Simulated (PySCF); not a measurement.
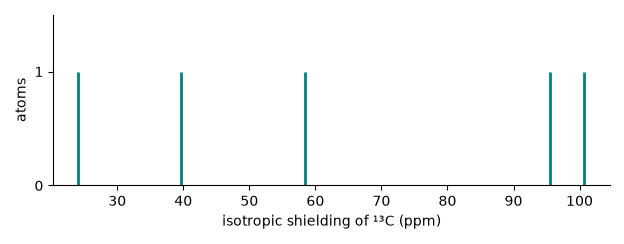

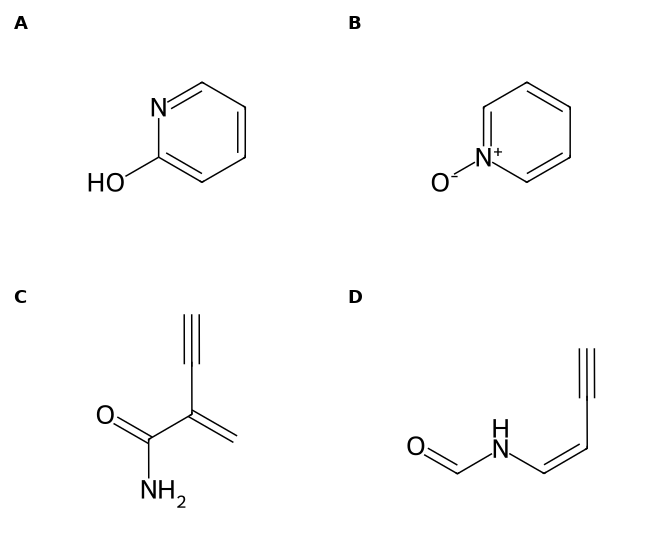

The sticks are computed shieldings of one of the molecules, for one fixed geometry (GFN2-xTB) with near-equal lines merged to their mean. Low shielding means a high chemical shift. Method: GIAO PBE0/pcSseg-1 NMR shielding, non-relativistic, gas phase (PySCF 2.14.0).

### Which molecule gives this pattern?

C, `C#CC(=C)C(N)=O`. Its 5 C atoms give lines at 24.1, 39.7, 58.5, 95.6, 100.7 ppm.

Time and hardware: 4 timed runs behind this (PBE0/pcSseg-1 NMR shielding; inputs of 12 atoms) took 13 to 15 s of wall time each, on one thread (processor not recorded).
